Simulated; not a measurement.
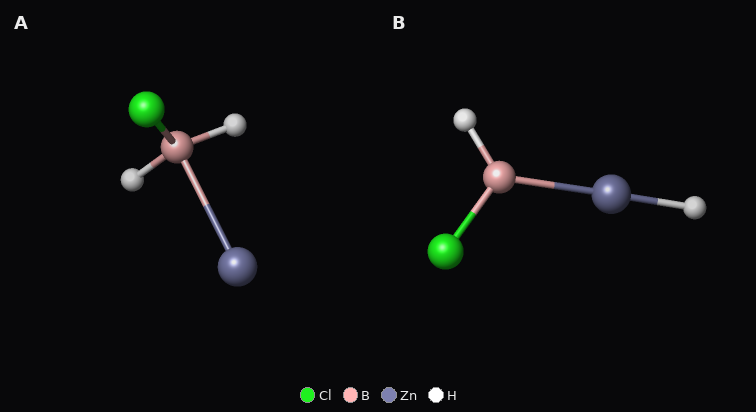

2 stationary structures of one formula. Geometries: PBE0-D4/def2-TZVP. Electronic energies: r2SCAN-D4/def2-TZVPP, without zero-point energy. No frequency run is at hand to confirm each as a minimum.

Question: Which structure is the most stable?

Answer: A is lowest (Cs); B lies 0.574 eV above it (Cs).

Time and hardware: of two timed runs behind this (r2SCAN-D4/def2-TZVPP), the shorter took 7 s of wall time and the longer 9.5 s, on 2 threads of Intel Xeon at 2.5 GHz. Shared hosts; development build.
